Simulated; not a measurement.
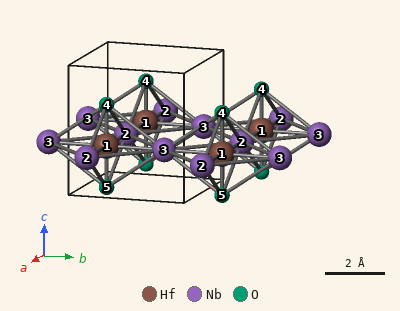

A crystal of HfNb$_{2}$O$_{2}$ (a generated structure, set up in P4/mmm) (coarse preliminary run), before the relaxation. The picture is a ball-and-stick view of the cell of the calculation, repeated 2 × 2 × 1 with one cell outlined, seen slightly off an axis.

The calculation used DFT PBE, scalar-relativistic, plane waves, PAW.

Input
```yaml
crystal:
  lattice:
    - [4.18450836, 0.0, 0.0]
    - [0.0, 4.18450836, 0.0]
    - [0.0, 0.0, 4.54090465]
  atoms:
    - { symbol: Hf, position: [0.5, 0.5, 0.5] }
    - { symbol: Nb, position: [0.0, 0.5, 0.5] }
    - { symbol: Nb, position: [0.5, 0.0, 0.5] }
    - { symbol: O, position: [0.5, 0.5, 0.81808068] }
    - { symbol: O, position: [0.5, 0.5, 0.18191932] }
basis:
  ecutwfc: 420
kpoints:
  mp_grid: { grid: [4, 4, 4] }
hamiltonian:
  xc: pbe
scf:
  occupations: { method: gaussian, width: 0.1 }
  lower_state_search: "off"
output:
  forces: true
  stress: true
  eigenvalues: true
relax:
  adjacent_minimum: "off"
  f_tol: 0.04
  max_steps: 70
  cell: { stress_tol: 0.4 }
```

Command:
```bash
dft run input.yaml --threads 1 --pin off --max-ram 2560MiB --backend cpu --events-out ev --progress --plain --runs-dir out
```

**Predict the outcome.**

The largest moves relative to the cell, 0.33 Å, are those of O4 and O5. O5 goes along −c. Nb and Hf stay in place. The drawn cell changes as follows: a = b 4.185 → 5.064 Å (+21.0 %), c 4.541 → 5.430 Å (+19.6 %); the volume changes by +75.1 %. Among the contacts that change: Nb2–O4 2.542 → 3.260 Å, Nb2–Nb3 2.959 → 3.581 Å, Hf1–O4 1.444 → 2.053 Å, Hf1–Nb2 2.092 → 2.532 Å. The space group stays P4/mmm (No. 123). Over 10 accepted moves (13 points after the start) the energy falls by 23.111 eV per cell of the calculation. The largest force component goes from 34 to 0.034 eV/Å. The pressure goes from 155.34 to 0.23 GPa. The line search rejected the trial step at point 3 of the run, counted from 0. At 2 points the geometry stayed and the basis and grid were re-selected for the new cell (energy shift of 0.848 eV per cell of the calculation at most each time). The run took 75 s on 1 thread of Intel(R) Xeon(R) Platinum 8375C CPU @ 2.90GHz (Ice Lake), on a shared host, peak memory 0.48 GiB.

The structure at the end:

```xyz
5
Lattice="5.0636 0.0000 0.0000 0.0000 5.0636 0.0000 0.0000 0.0000 5.4298" Properties=species:S:1:pos:R:3 pbc="T T T"
Hf    2.5318    2.5318    2.7149
Nb    0.0000    2.5318    2.7149
Nb    2.5318    0.0000    2.7149
O     2.5318    2.5318    4.7681
O     2.5318    2.5318    0.6618
```

After the run, drawn alike:

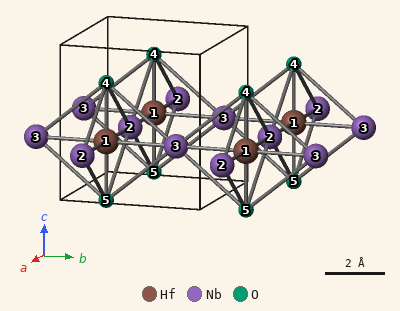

Limits of the set-up: the k-point mesh may be coarse for a cell with partly filled bands; without a dispersion correction the spacing of layers or molecules that only dispersion holds together is unreliable.
